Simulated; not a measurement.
# C2H8N2 (SMILES NCCN): wB97X/6-31G(d) (spherical functions)

Aim: the electronic atomisation energy of C2H8N2 at wB97X/6-31G* (spherical functions), from 4 runs. 

The calculation is run with an electronic-structure code.

37 further runs of the same task are left out: 37 set aside as unsound or not needed. Runs told in other sessions of the task aren't counted.

### Step 1. The system as given

The species is C2H8N2 (12 atoms), meant as a singlet with charge 0. As SMILES, `NCCN`. Geometry: relaxed at PBE0-D4/def2-TZVP. This is one conformer, not always the lowest.

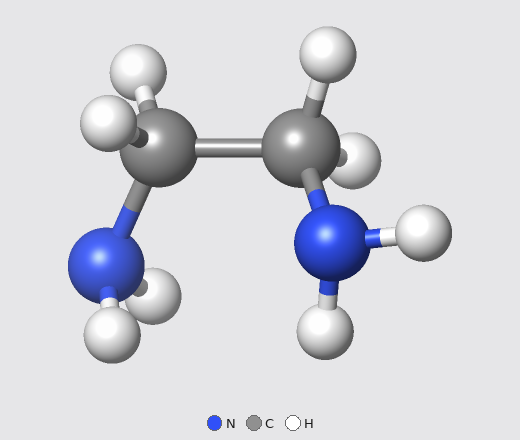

Viewed from a chosen angle; nitrogen blue, carbon grey, hydrogen white.

### Step 2. The energy at wB97X/6-31G(d) (spherical functions)

molecule.yaml

```yaml
crystal:
  periodic: [false, false, false]
  atoms:
    - {symbol: N, position_ang: [-0.762330, 1.126470, -0.710250]}
    - {symbol: C, position_ang: [-0.316710, 0.591710, 0.567210]}
    - {symbol: C, position_ang: [0.884280, -0.323240, 0.382180]}
    - {symbol: N, position_ang: [0.675320, -1.480980, -0.468460]}
    - {symbol: H, position_ang: [-1.212530, 0.402560, -1.256520]}
    - {symbol: H, position_ang: [-1.451020, 1.854790, -0.574690]}
    - {symbol: H, position_ang: [-0.020290, 1.431720, 1.203730]}
    - {symbol: H, position_ang: [-1.103200, 0.042220, 1.112870]}
    - {symbol: H, position_ang: [1.705110, 0.259400, -0.045830]}
    - {symbol: H, position_ang: [1.217770, -0.672340, 1.365160]}
    - {symbol: H, position_ang: [0.496030, -1.198660, -1.423440]}
    - {symbol: H, position_ang: [-0.112430, -2.033650, -0.151960]}
basis:
  gaussian:
    orbitals: 6-31G_st_-spherical.json
hamiltonian:
  xc: {name: wB97X}
accuracy: high
output: {orbitals: {seedname: orbitals}}
```

The basis set 6-31G* is read from a file made from the Basis Set Exchange's data (not shown).

Started as:

```sh
$ dft run molecule.yaml --threads 1 --pin off --max-ram 3480MiB --events-out events.jsonl --progress --plain --runs-dir runs
```

The log of the run:

```text
Warning: RAYON_NUM_THREADS=1 ignored (pool sized by the plan → 1); use --threads N
Functional definition: wB97X
  name "wB97X"
  parameter omega = 0.3/bohr
  parameter cx = 0.157706
  parameter cx1 = 0.726479
  parameter cx2 = 1.04760
  parameter cx3 = -5.70635
  parameter cx4 = 13.2794
  parameter css1 = -4.33879
  parameter css2 = 18.2308
  parameter css3 = -31.7430
  parameter css4 = 17.2901
  parameter cos1 = 2.37031
  parameter cos2 = -11.3995
  parameter cos3 = 6.58405
  parameter cos4 = -3.78132
  exchange = spin_sum(e_x_unif_sr(omega)*poly(b97_u_x, 1 - cx, cx1, cx2, cx3, cx4)) + cx*exact_x_sr(omega)
      + exact_x_lr(omega)
  correlation = spin_sum(e_c_pw_same_spin*poly(b97_u_same, 1, css1, css2, css3, css4))
      + integral(e_c_pw_opposite_spin*poly(b97_u_opposite, 1, cos1, cos2, cos3, cos4))
1847 factors; integrals over basis functions are off by at most 2.8e-9 eV
324 factors; integrals over basis functions are off by at most 1.8e-9 eV
mean field evaluation 1: about -5177.9747 eV, gradient 4.6e1 eV
mean field evaluation 2: about -5179.5348 eV, gradient 3.8e1 eV
mean field evaluation 4: about -5182.3883 eV, gradient 9.6e-1 eV
mean field evaluation 8: about -5182.6081 eV, gradient 4.7e-2 eV
mean field evaluation 16: about -5182.6081 eV, gradient 1.9e-5 eV
mean field -5182.60809038 eV, -190.4573344236 hartree, gradient 2.7e-8 eV, S^2 0.000000; 0 other end points of the search recorded, 0 dependent functions left out
reference -5182.60808826 eV, -190.4573343457 hartree; 17, 17 occupied and 55, 55 virtual orbitals, 1847 factors
Total energy: -5182.60808826 eV, -190.4573343457 hartree
```

It took 25 s on 1 thread of Arm Neoverse V1, shared host; peak memory 0.43 GiB.

### Step 3. The C atom

molecule.yaml

```yaml
crystal:
  periodic: [false, false, false]
  atoms:
    - {symbol: C, position_ang: [0.000000, 0.000000, 0.000000]}
basis:
  gaussian:
    orbitals: 6-31G_st_-spherical.json
accuracy: high
hamiltonian:
  xc: {name: wB97X}
magnetization:
  spin_polarized: true
  initial_magnetization: 2
```

The basis set 6-31G* is read from a file made from the Basis Set Exchange's data (not shown).

Run the same way, it converges to -37.83308 Eh (log not shown).

### Step 4. The H atom

molecule.yaml

```yaml
crystal:
  periodic: [false, false, false]
  atoms:
    - symbol: H
      position_ang: [0.000000, 0.000000, 0.000000]
basis:
  gaussian: {orbitals: "6-31G*"}
hamiltonian: {xc: {name: wB97X}}
magnetization: {spin_polarized: true, initial_magnetization: 1}
accuracy: high
```

Run the same way, it converges to -0.49932 Eh (log not shown).

### Step 5. The N atom, same level

job.yaml

```yaml
crystal:
  periodic: [false, false, false]
  atoms:
    - {symbol: "N", position_ang: [0.000000, 0.000000, 0.000000]}
basis:
  gaussian: {orbitals: 6-31G_st_-spherical.json}
total_charge: 0
magnetization: {spin_polarized: true, initial_magnetization: 3}
hamiltonian: {xc: {name: wB97X}}
accuracy: high
```

The basis set 6-31G* is read from a file made from the Basis Set Exchange's data (not shown).

Run the same way, it converges to -54.57213 Eh (log not shown).

### Step 6. What came out

At wB97X/6-31G* (spherical functions):

| quantity | value |
| --- | --- |
| molecule: total energy | -190.45733 Eh |
| molecule: HOMO energy | -8.80 eV |
| molecule: LUMO energy | 4.49 eV |
| molecule: HOMO–LUMO gap | 13.29 eV |
| C atom: total energy | -37.83308 Eh |
| C atom: ⟨S²⟩ | 2.004 |
| H atom: total energy | -0.49932 Eh |
| H atom: ⟨S²⟩ | 0.750 |
| N atom: total energy | -54.57213 Eh |
| N atom: ⟨S²⟩ | 3.755 |
| electronic atomisation energy | 44.963 eV |

**Reading.** Taking the molecule apart into free atoms costs 44.96 eV (4338 kJ/mol), before zero-point energy and without spin-orbit coupling.
